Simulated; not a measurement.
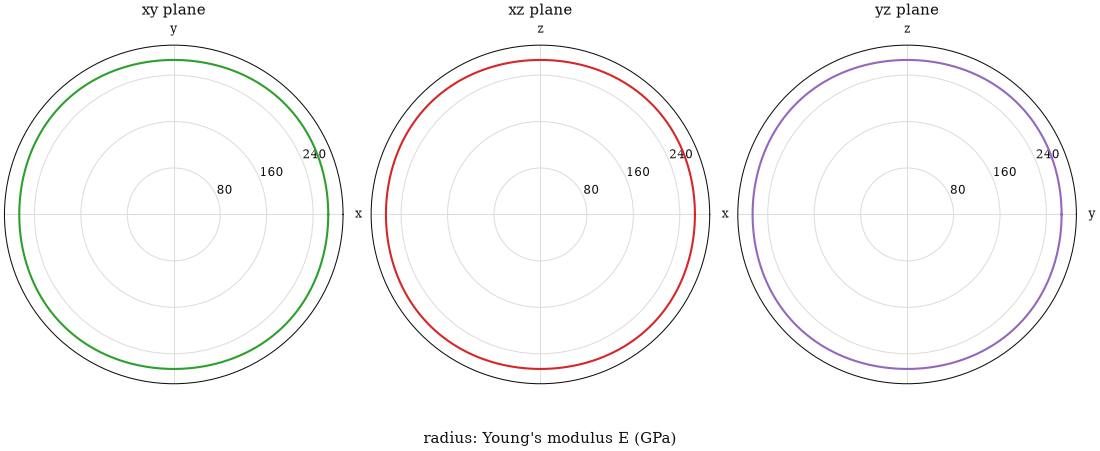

Young's modulus as a function of direction in the xy, xz and yz planes for SrTiO₃, space group Pm-3m (No. 221) (cell built by us, not taken from a database).

Over all directions E runs from 266 to 271 GPa, a ratio of 1.02, so the solid is nearly isotropic. E is 266 GPa along x, y and z alike, and 271 GPa along the body diagonal x + y + z. The Hill averages are K = 170 GPa and G = 109 GPa, Poisson's ratio 0.24; K/G = 1.56.

Calculation: elastic stress-strain coefficients at zero temperature from small strains of the given cell, Voigt order xx yy zz yz xz xy, Cartesian axes of the cell vectors; plane waves with PAW datasets, Γ-centred k mesh. Level: PBE, no spin polarisation.

- wave cutoff: 420 eV
- k mesh: 8×8×8
- occupations: fixed
- ions: relaxed
- strain amplitude: 0.002

Starting cell:
```yaml
crystal:
  lattice:
    - [3.93680, 0.00000, 0.00000]
    - [0.00000, 3.93680, 0.00000]
    - [0.00000, 0.00000, 3.93680]
  atoms:
    - { symbol: Sr, position: [0.00000, 0.00000, 0.00000] }
    - { symbol: Ti, position: [0.50000, 0.50000, 0.50000] }
    - { symbol: O, position: [0.50000, 0.50000, 0.00000] }
    - { symbol: O, position: [0.50000, 0.00000, 0.50000] }
    - { symbol: O, position: [0.00000, 0.50000, 0.50000] }
```

Caveats: cell is a saddle point at the zone centre.

Timing: the PBE elastic-constant run behind this (5 atoms in its input) needed 18 s of wall time on 2 threads of virtual AMD Turin (Zen 5), with a peak memory of 0.5 GiB. Command: `dft run input.yaml --threads 2 --pin off --max-ram 6144MiB --backend cpu --events-out ev --progress --plain --runs-dir out`. The host was shared with other jobs. The program was a development build.
